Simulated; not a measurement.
# C2H9NOSi2: molecular dynamics

Aim: follow the molecule's vibrations and see whether its bonds hold. The start is relaxed first. Runs: 80 steps of 0.5 fs under a Nosé-Hoover thermostat at 1000 K; 100 steps of 0.5 fs at constant energy, with velocities drawn for 300 K; 100 steps of 0.5 fs at constant energy, with velocities drawn for 2000 K. SMILES of the start: OC([SiH3])N1C[SiH2]1.

All numbers below are computed with an electronic-structure code (UKS B3LYP-D4/STO-3G).

## Step 1: The structure to begin with

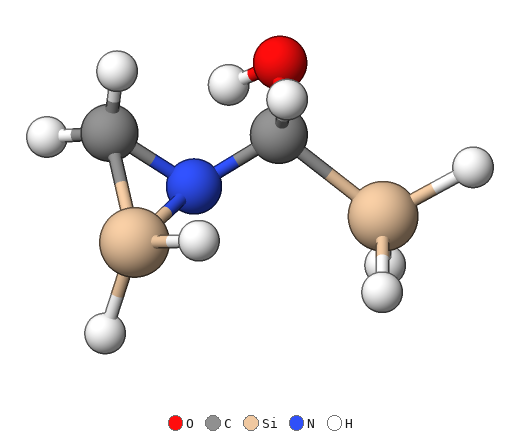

Start, viewed from a chosen angle; oxygen red, carbon grey, silicon light orange, nitrogen blue, hydrogen white.

Structure file:

```xyz
15

O    -0.2631   -1.0780   -1.7512
C     0.3124   -0.5087   -0.5946
Si    0.9074   -1.8523    0.6208
N    -0.5828    0.3881    0.0554
C    -1.0015    1.5436   -0.7389
Si   -0.2907    1.7824    0.9704
H    -1.2296   -0.8873   -1.5712
H     1.2467    0.0528   -0.9415
H     1.9777   -2.6984    0.0380
H     1.5695   -1.2129    1.8508
H    -0.1886   -2.7186    1.1273
H    -0.3424    1.8653   -1.5189
H    -2.1033    1.8088   -0.8344
H     1.1539    1.7608    1.1647
H    -1.1875    1.7034    2.1525
```

## Step 2: Preparing the start

Input file input.yaml:

```yaml
crystal:
  periodic: [false, false, false]
  atoms:
    - { symbol: O, position_ang: [-0.2631, -1.078, -1.7512] }
    - { symbol: C, position_ang: [0.3124, -0.5087, -0.5946] }
    - { symbol: Si, position_ang: [0.9074, -1.8523, 0.6208] }
    - { symbol: "N", position_ang: [-0.5828, 0.3881, 0.0554] }
    - { symbol: C, position_ang: [-1.0015, 1.5436, -0.7389] }
    - { symbol: Si, position_ang: [-0.2907, 1.7824, 0.9704] }
    - { symbol: H, position_ang: [-1.2296, -0.8873, -1.5712] }
    - { symbol: H, position_ang: [1.2467, 0.0528, -0.9415] }
    - { symbol: H, position_ang: [1.9777, -2.6984, 0.038] }
    - { symbol: H, position_ang: [1.5695, -1.2129, 1.8508] }
    - { symbol: H, position_ang: [-0.1886, -2.7186, 1.1273] }
    - { symbol: H, position_ang: [-0.3424, 1.8653, -1.5189] }
    - { symbol: H, position_ang: [-2.1033, 1.8088, -0.8344] }
    - { symbol: H, position_ang: [1.1539, 1.7608, 1.1647] }
    - { symbol: H, position_ang: [-1.1875, 1.7034, 2.1525] }
magnetization:
  spin_polarized: true
basis:
  gaussian: { orbitals: STO-3G }
hamiltonian:
  xc: b3lyp
  dispersion: d4
relax:
  f_tol: 0.02
  max_steps: 40
```

Command:

```bash
$ dft run input.yaml --threads 1 --pin off --max-ram 2048MiB --backend cpu --events-out ev --progress --plain --runs-dir out
```

The log of the run:

```text
Warning: RAYON_NUM_THREADS=1 ignored (pool sized by the plan → 1); use --threads N
The last accepted step is kept in <dir> (removed where the run ends without a failure and the disk answers)
Engine: dft, aarch64-unknown-linux-gnu
Functional definition: B3LYP
  parameter a0 = 0.2
  parameter ax = 0.72
  parameter ac = 0.81
  exchange = (1 - a0 - ax)*slater_x + ax*b88_x + a0*exact_x
  correlation = (1 - ac)*vwn_rpa_c + ac*lyp_c
670 factors; integrals over basis functions are off by at most 1.5e-5 eV
mean field evaluation 1: about -21250.8615 eV, gradient 2.1e1 eV
mean field evaluation 2: about -21250.5173 eV, gradient 2.3e1 eV
mean field evaluation 4: about -21253.7543 eV, gradient 9.9e-1 eV
mean field evaluation 8: about -21253.7103 eV, gradient 3.1e-2 eV
mean field -21253.71033101 eV, -781.0594483822 hartree, gradient 4.0e-5 eV, S^2 0.000000; 0 other end points of the search recorded, 0 dependent functions left out
the calculation of the forces begins
reference -21253.71054982 eV, -781.0594564234 hartree; 32, 32 occupied and 15, 15 virtual orbitals, 670 factors
relax step   1: F+E_penalty+E_count = -21254.33645885 eV  Δ(F+E_penalty+E_count) = +0.000e0 eV  max|allowed force component| = 3.659e0 eV/Å  Δτ_max = 0.0000 Å  (26 SCF iters, accepted)
these checks for a lower state are left out or cut short: starts, cluster_reference, orbital_swaps, neighbouring_geometries, increment
670 factors; integrals over basis functions are off by at most 1.6e-5 eV
mean field evaluation 16: about -21254.7425 eV, gradient 3.2e-1 eV
mean field -21254.68722676 eV, -781.0953486391 hartree, gradient 1.1e-5 eV, S^2 0.000000; 0 other end points of the search recorded, 0 dependent functions left out
the calculation of the forces begins
reference -21254.68744663 eV, -781.0953567191 hartree; 32, 32 occupied and 15, 15 virtual orbitals, 670 factors
relax step   2: F+E_penalty+E_count = -21255.30524933 eV  Δ(F+E_penalty+E_count) = -9.688e-1 eV  max|allowed force component| = 1.662e0 eV/Å  Δτ_max = 0.1958 Å  (26 SCF iters, accepted)
these checks for a lower state are left out or cut short: starts, cluster_reference, orbital_swaps, neighbouring_geometries, increment
670 factors; integrals over basis functions are off by at most 1.6e-5 eV
mean field -21254.91522401 eV, -781.1037273835 hartree, gradient 8.1e-6 eV, S^2 0.000000; 0 other end points of the search recorded, 0 dependent functions left out
the calculation of the forces begins
reference -21254.91544553 eV, -781.1037355240 hartree; 32, 32 occupied and 15, 15 virtual orbitals, 670 factors
relax step   3: F+E_penalty+E_count = -21255.52615340 eV  Δ(F+E_penalty+E_count) = -2.209e-1 eV  max|allowed force component| = 7.563e-1 eV/Å  Δτ_max = 0.1946 Å  (27 SCF iters, accepted)
these checks for a lower state are left out or cut short: starts, cluster_reference, orbital_swaps, neighbouring_geometries, increment
670 factors; integrals over basis functions are off by at most 2.5e-5 eV
mean field evaluation 32: about -21254.9402 eV, gradient 7.3e-4 eV
mean field -21254.94018963 eV, -781.1046448529 hartree, gradient 1.6e-5 eV, S^2 0.000000; 0 other end points of the search recorded, 0 dependent functions left out
the calculation of the forces begins
reference -21254.94041067 eV, -781.1046529761 hartree; 32, 32 occupied and 15, 15 virtual orbitals, 670 factors
relax step   4: F+E_penalty+E_count = -21255.55446393 eV  Δ(F+E_penalty+E_count) = -2.831e-2 eV  max|allowed force component| = 4.674e-1 eV/Å  Δτ_max = 0.1475 Å  (26 SCF iters, accepted)
these checks for a lower state are left out or cut short: starts, cluster_reference, orbital_swaps, neighbouring_geometries, increment
670 factors; integrals over basis functions are off by at most 2.1e-5 eV
mean field -21254.97131177 eV, -781.1057885707 hartree, gradient 1.0e-5 eV, S^2 0.000000; 0 other end points of the search recorded, 0 dependent functions left out
the calculation of the forces begins
reference -21254.97153295 eV, -781.1057966989 hartree; 32, 32 occupied and 15, 15 virtual orbitals, 670 factors
relax step   5: F+E_penalty+E_count = -21255.58376590 eV  Δ(F+E_penalty+E_count) = -2.930e-2 eV  max|allowed force component| = 1.747e-1 eV/Å  Δτ_max = 0.0824 Å  (28 SCF iters, accepted)
these checks for a lower state are left out or cut short: starts, cluster_reference, orbital_swaps, neighbouring_geometries, increment
670 factors; integrals over basis functions are off by at most 2.4e-5 eV
mean field -21254.97729195 eV, -781.1060083381 hartree, gradient 1.0e-5 eV, S^2 0.000000; 0 other end points of the search recorded, 0 dependent functions left out
the calculation of the forces begins
reference -21254.97751242 eV, -781.1060164403 hartree; 32, 32 occupied and 15, 15 virtual orbitals, 670 factors
relax step   6: F+E_penalty+E_count = -21255.59160665 eV  Δ(F+E_penalty+E_count) = -7.841e-3 eV  max|allowed force component| = 1.415e-1 eV/Å  Δτ_max = 0.0530 Å  (27 SCF iters, accepted)
these checks for a lower state are left out or cut short: starts, cluster_reference, orbital_swaps, neighbouring_geometries, increment
670 factors; integrals over basis functions are off by at most 3.0e-5 eV
mean field -21254.98006685 eV, -781.1061103139 hartree, gradient 2.6e-5 eV, S^2 0.000000; 0 other end points of the search recorded, 0 dependent functions left out
the calculation of the forces begins
reference -21254.98028692 eV, -781.1061184011 hartree; 32, 32 occupied and 15, 15 virtual orbitals, 670 factors
relax step   7: F+E_penalty+E_count = -21255.59470554 eV  Δ(F+E_penalty+E_count) = -3.099e-3 eV  max|allowed force component| = 2.328e-1 eV/Å  Δτ_max = 0.0738 Å  (27 SCF iters, accepted)
these checks for a lower state are left out or cut short: starts, cluster_reference, orbital_swaps, neighbouring_geometries, increment
670 factors; integrals over basis functions are off by at most 2.5e-5 eV
mean field -21254.92080868 eV, -781.1039326161 hartree, gradient 2.3e-5 eV, S^2 0.000000; 0 other end points of the search recorded, 0 dependent functions left out
the calculation of the forces begins
reference -21254.92102860 eV, -781.1039406980 hartree; 32, 32 occupied and 15, 15 virtual orbitals, 670 factors
relax step   8: F+E_penalty+E_count = -21255.53570174 eV  Δ(F+E_penalty+E_count) = +5.900e-2 eV  max|allowed force component| = 8.186e-1 eV/Å  Δτ_max = 0.0976 Å  (26 SCF iters, rejected (line search))
these checks for a lower state are left out or cut short: starts, cluster_reference, orbital_swaps, neighbouring_geometries, increment
670 factors; integrals over basis functions are off by at most 3.3e-5 eV
mean field evaluation 64: about -21255.0257 eV, gradient 1.2e0 eV
mean field -21254.98261311 eV, -781.1062038871 hartree, gradient 9.0e-6 eV, S^2 0.000000; 0 other end points of the search recorded, 0 dependent functions left out
the calculation of the forces begins
reference -21254.98283300 eV, -781.1062119679 hartree; 32, 32 occupied and 15, 15 virtual orbitals, 670 factors
relax step   9: F+E_penalty+E_count = -21255.59807603 eV  Δ(F+E_penalty+E_count) = -3.370e-3 eV  max|allowed force component| = 5.998e-2 eV/Å  Δτ_max = 0.0469 Å  (27 SCF iters, accepted)
these checks for a lower state are left out or cut short: starts, cluster_reference, orbital_swaps, neighbouring_geometries, increment
670 factors; integrals over basis functions are off by at most 3.2e-5 eV
mean field -21254.98292435 eV, -781.1062153251 hartree, gradient 2.4e-5 eV, S^2 0.000000; 0 other end points of the search recorded, 0 dependent functions left out
the calculation of the forces begins
reference -21254.98314410 eV, -781.1062234005 hartree; 32, 32 occupied and 15, 15 virtual orbitals, 670 factors
relax step  10: F+E_penalty+E_count = -21255.59828697 eV  Δ(F+E_penalty+E_count) = -2.109e-4 eV  max|allowed force component| = 1.399e-1 eV/Å  Δτ_max = 0.0453 Å  (27 SCF iters, accepted)
these checks for a lower state are left out or cut short: starts, cluster_reference, orbital_swaps, neighbouring_geometries, increment
670 factors; integrals over basis functions are off by at most 3.3e-5 eV
mean field -21254.98492366 eV, -781.1062887981 hartree, gradient 2.5e-5 eV, S^2 0.000000; 0 other end points of the search recorded, 0 dependent functions left out
the calculation of the forces begins
reference -21254.98514347 eV, -781.1062968760 hartree; 32, 32 occupied and 15, 15 virtual orbitals, 670 factors
relax step  11: F+E_penalty+E_count = -21255.60016864 eV  Δ(F+E_penalty+E_count) = -1.882e-3 eV  max|allowed force component| = 5.620e-2 eV/Å  Δτ_max = 0.0278 Å  (28 SCF iters, accepted)
these checks for a lower state are left out or cut short: starts, cluster_reference, orbital_swaps, neighbouring_geometries, increment
670 factors; integrals over basis functions are off by at most 3.4e-5 eV
mean field -21254.98584131 eV, -781.1063225214 hartree, gradient 2.5e-5 eV, S^2 0.000000; 0 other end points of the search recorded, 0 dependent functions left out
the calculation of the forces begins
reference -21254.98606103 eV, -781.1063305958 hartree; 32, 32 occupied and 15, 15 virtual orbitals, 670 factors
relax step  12: F+E_penalty+E_count = -21255.60080798 eV  Δ(F+E_penalty+E_count) = -6.393e-4 eV  max|allowed force component| = 1.904e-2 eV/Å  Δτ_max = 0.0401 Å  (27 SCF iters, accepted)
670 factors; integrals over basis functions are off by at most 3.4e-5 eV
mean field evaluation 96: about -21254.9787 eV, gradient 3.3e0 eV
mean field -21254.98584131 eV, -781.1063225214 hartree, gradient 2.5e-5 eV, S^2 0.000000; 1 other end points of the search recorded, 0 dependent functions left out
the calculation of the forces begins
reference -21254.98606103 eV, -781.1063305958 hartree; 32, 32 occupied and 15, 15 virtual orbitals, 670 factors
Total energy: -21255.60102769 eV, -781.1289302039 hartree
Atom 0 at    -0.215302    -1.062074    -1.879734 Å, force    -0.006460     0.001608     0.003652 eV/Å
Atom 1 at     0.314915    -0.533202    -0.612873 Å, force     0.008272    -0.001887     0.016246 eV/Å
Atom 2 at     0.903305    -1.878689     0.624677 Å, force    -0.011146    -0.016385     0.005923 eV/Å
Atom 3 at    -0.794846     0.281973     0.069952 Å, force     0.004806     0.000050    -0.019040 eV/Å
Atom 4 at    -0.978197     1.668752    -0.624379 Å, force    -0.004675     0.014266     0.006888 eV/Å
Atom 5 at    -0.241772     1.700031     1.046665 Å, force    -0.000869     0.007935    -0.000934 eV/Å
Atom 6 at    -1.126233    -1.425295    -1.568476 Å, force     0.005326     0.002463     0.003934 eV/Å
Atom 7 at     1.184099     0.095154    -0.929063 Å, force    -0.003673     0.002151    -0.000763 eV/Å
Atom 8 at     2.005077    -2.620679     0.057110 Å, force    -0.004633     0.006238     0.008573 eV/Å
Atom 9 at     1.342711    -1.252166     1.851675 Å, force    -0.004876    -0.008047    -0.018419 eV/Å
Atom 10 at    -0.184096    -2.783832     0.914893 Å, force     0.017409     0.010946    -0.003961 eV/Å
Atom 11 at    -0.352980     1.859726    -1.508866 Å, force    -0.005167    -0.009968     0.006344 eV/Å
Atom 12 at    -2.033071     1.922740    -0.801293 Å, force     0.010437    -0.002705     0.000473 eV/Å
Atom 13 at     1.170791     1.978446     1.162144 Å, force    -0.010683    -0.002339    -0.003494 eV/Å
Atom 14 at    -1.016302     1.998113     2.226769 Å, force     0.005930    -0.004325    -0.005423 eV/Å
Dipole moment:     0.139492     0.225748     0.307340 e Å
```

Wall time 88 s (1 thread of Arm Neoverse V1, shared host); peak memory 0.19 GiB.

Step by step:

```
step  energy from step 1 (eV)  largest force component (eV/Å)
   1                   0.0000                          3.6595
   2                  -0.9688                          1.6616
   3                  -1.1897                          0.7563
   4                  -1.2180                          0.4674
   5                  -1.2473                          0.1747
   6                  -1.2551                          0.1415
   7                  -1.2582                          0.2328
  8x                  -1.1992                          0.8186
   9                  -1.2616                          0.0600
  10                  -1.2618                          0.1399
  11                  -1.2637                          0.0562
  12                  -1.2643                          0.0190
```

Step 1 is the start. 1 step was tried and not accepted (marked x).

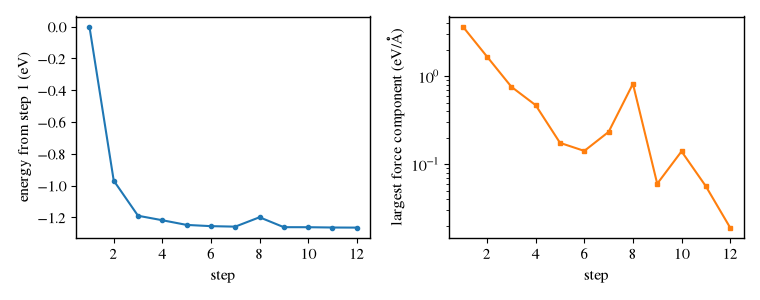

Energy and largest force along the relaxation.

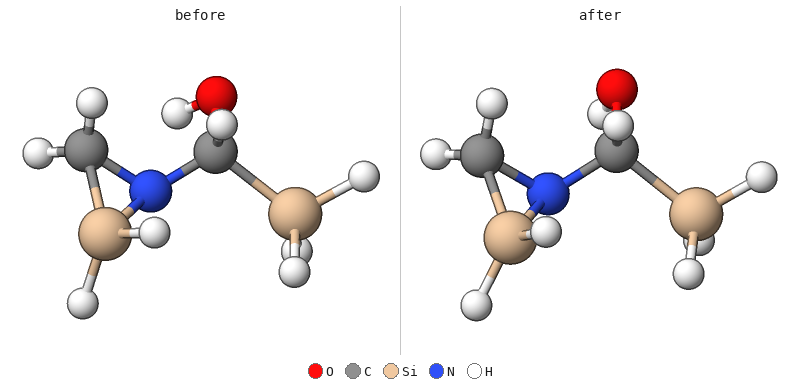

The structure before (left) and after (right), drawn at the same scale.

After: Bond lengths (14 of 15 bonds, heavy atoms first): O1–C2 1.472 Å, C2–Si3 1.920 Å, C2–N4 1.537 Å, N4–C5 1.562 Å, N4–Si6 1.809 Å, C5–Si6 1.826 Å, O1–H7 1.029 Å, C2–H8 1.118 Å, Si3–H9 1.445 Å, Si3–H10 1.446 Å, Si3–H11 1.444 Å, C5–H12 1.100 Å, C5–H13 1.099 Å, Si6–H14 1.444 Å. Angles (14 of 28 angles, heavy atoms first): O1–C2–Si3 114.4°, O1–C2–N4 108.2°, Si3–C2–N4 107.8°, C2–N4–C5 111.0°, C2–N4–Si6 115.8°, C5–N4–Si6 65.1°, N4–C5–Si6 64.0°, N4–Si6–C5 50.9°, O1–C2–H8 103.8°, Si3–C2–H8 109.7°, N4–C2–H8 112.9°, C2–O1–H7 100.7°, C2–Si3–H9 109.9°, C2–Si3–H10 109.7°.

## Step 3: Run 1

80 steps of 0.5 fs under a Nosé-Hoover thermostat at 1000 K, from the relaxed start.

Input file input.yaml:

```yaml
crystal:
  periodic: [false, false, false]
  atoms:
    - { symbol: O, position_ang: [-0.215302, -1.062074, -1.879734] }
    - { symbol: C, position_ang: [0.314915, -0.533202, -0.612873] }
    - { symbol: Si, position_ang: [0.903305, -1.878689, 0.624677] }
    - { symbol: "N", position_ang: [-0.794846, 0.281973, 0.069952] }
    - { symbol: C, position_ang: [-0.978197, 1.668752, -0.624379] }
    - { symbol: Si, position_ang: [-0.241772, 1.700031, 1.046665] }
    - { symbol: H, position_ang: [-1.126233, -1.425295, -1.568476] }
    - { symbol: H, position_ang: [1.184099, 0.095154, -0.929063] }
    - { symbol: H, position_ang: [2.005077, -2.620679, 0.05711] }
    - { symbol: H, position_ang: [1.342711, -1.252166, 1.851675] }
    - { symbol: H, position_ang: [-0.184096, -2.783832, 0.914893] }
    - { symbol: H, position_ang: [-0.35298, 1.859726, -1.508866] }
    - { symbol: H, position_ang: [-2.033071, 1.92274, -0.801293] }
    - { symbol: H, position_ang: [1.170791, 1.978446, 1.162144] }
    - { symbol: H, position_ang: [-1.016302, 1.998113, 2.226769] }
magnetization:
  spin_polarized: true
basis:
  gaussian: { orbitals: STO-3G }
hamiltonian:
  xc: b3lyp
  dispersion: d4
md:
  timestep: 0.5
  n_steps: 80
  ensemble: nvt_nose_hoover
  temperature: 1000.0
  initial_velocities: maxwell_boltzmann
  seed: 669331
```

Command:

```bash
$ dft run input.yaml --threads 1 --pin off --max-ram 2048MiB --backend cpu --events-out ev --progress --plain --runs-dir out
```

The log of the run, cut to the lines that bear on the results:

```text
Warning: RAYON_NUM_THREADS=1 ignored (pool sized by the plan → 1); use --threads N
[...]
Functional definition: B3LYP
[...]
672 factors; integrals over basis functions are off by at most 1.3e-5 eV
[...]
mean field -21254.98584834 eV, -781.1063227797 hartree, gradient 2.4e-5 eV, S^2 0.000000; 0 other end points of the search recorded, 0 dependent functions left out
[...]
reference -21254.98606710 eV, -781.1063308188 hartree; 32, 32 occupied and 15, 15 virtual orbitals, 672 factors
[...]
md step    36: t =    18.00 fs  T =   488.0 K  F+E_penalty+E_count = -21254.72482887 eV  E_kin = 0.820036 eV  conserved = -21253.91531960 eV  (27 SCF iters, 3 dispersion substeps)
md step    37: t =    18.50 fs  T =   505.4 K  F+E_penalty+E_count = -21254.75435717 eV  E_kin = 0.849311 eV  conserved = -21253.91618958 eV  (28 SCF iters, 3 dispersion substeps)
md step    38: t =    19.00 fs  T =   519.7 K  F+E_penalty+E_count = -21254.77857125 eV  E_kin = 0.873224 eV  conserved = -21253.91714900 eV  (30 SCF iters, 3 dispersion substeps)
```

## Step 4: More of the same log: dynamics from the start

The log, continued, cut to the lines that bear on the results:

```text
md step    39: t =    19.50 fs  T =   522.1 K  F+E_penalty+E_count = -21254.78276289 eV  E_kin = 0.877340 eV  conserved = -21253.91791566 eV  (30 SCF iters, 3 dispersion substeps)
[...]
md step    49: t =    24.50 fs  T =   451.7 K  F+E_penalty+E_count = -21254.65698047 eV  E_kin = 0.759053 eV  conserved = -21253.91688854 eV  (29 SCF iters, 3 dispersion substeps)
[...]
Atom 11 at    -0.130266     2.087156    -1.430074 Å, force     0.571050    -0.058952    -0.233740 eV/Å
Atom 12 at    -1.877570     1.965042    -0.950991 Å, force     1.273981    -0.449817     0.437138 eV/Å
Atom 13 at     0.778314     2.533499     1.745290 Å, force    -0.252247    -1.023915    -0.880952 eV/Å
Atom 14 at    -1.387187     1.799796     2.041413 Å, force    -0.612427    -0.248012     0.509899 eV/Å
Dipole moment:     0.200326     0.035731     0.286355 e Å
```

Run time: 9 min. Hardware: 1 thread of Arm Neoverse V1, shared host; peak memory 0.18 GiB.

## Step 5: What the atoms did

The trajectory, every 5 steps (energies from step 0):

```
time (fs)  T (K)  potential energy change (meV/atom)  conserved energy change (meV/atom)
      0.0   1000                                 0.0                                0.00
      2.5    712                                32.8                                0.46
      5.0    599                                45.2                                0.25
      7.5    461                                60.9                                0.39
     10.0    527                                53.4                                0.25
     12.5    603                                45.1                                0.29
     15.0    589                                46.8                                0.26
     17.5    475                                59.8                                0.38
     20.0    506                                56.3                                0.15
     22.5    333                                76.3                                0.48
     25.0    476                                60.3                                0.24
     27.5    506                                57.3                                0.35
     30.0    601                                47.0                                0.24
     32.5    559                                52.2                                0.24
     35.0    339                                77.4                                0.43
     37.5    376                                73.4                                0.32
     40.0    514                                58.5                                0.26
```

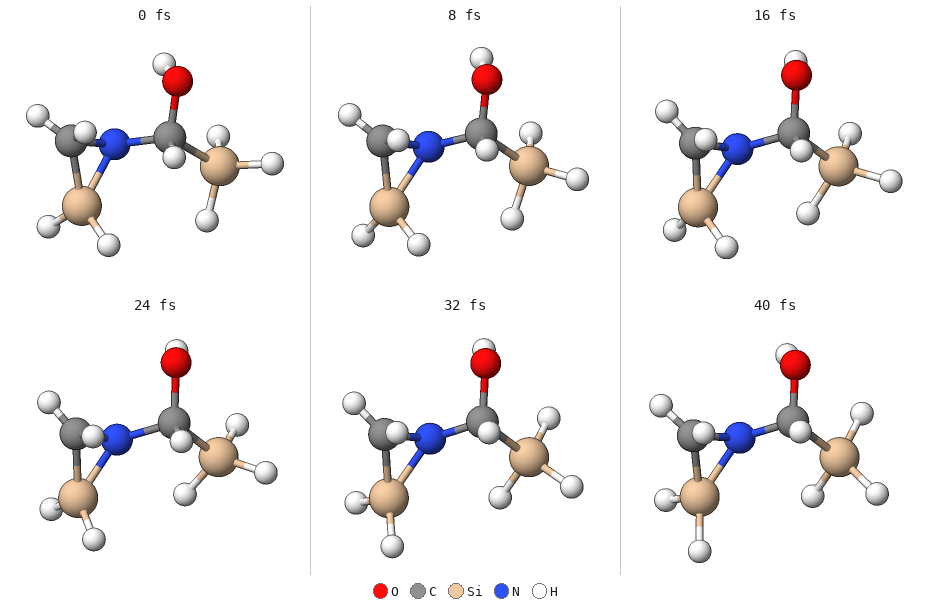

Six frames of the run, seen from a chosen angle. Sticks join atoms within a bonding distance in each frame.

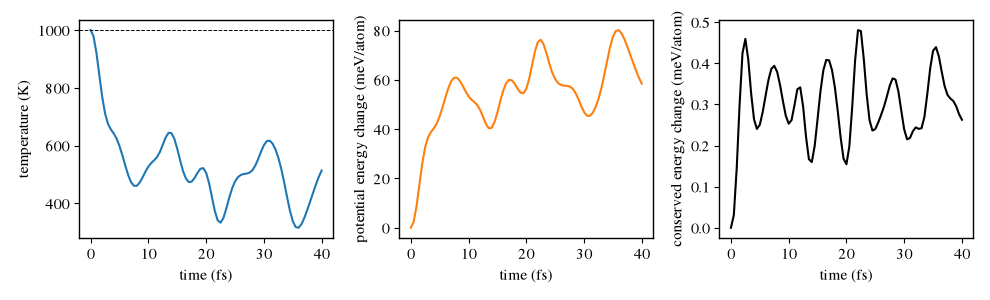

Time series of the run, each on its own scale. The dashed line is the set temperature.

(Part 1 of 3 ends here.)
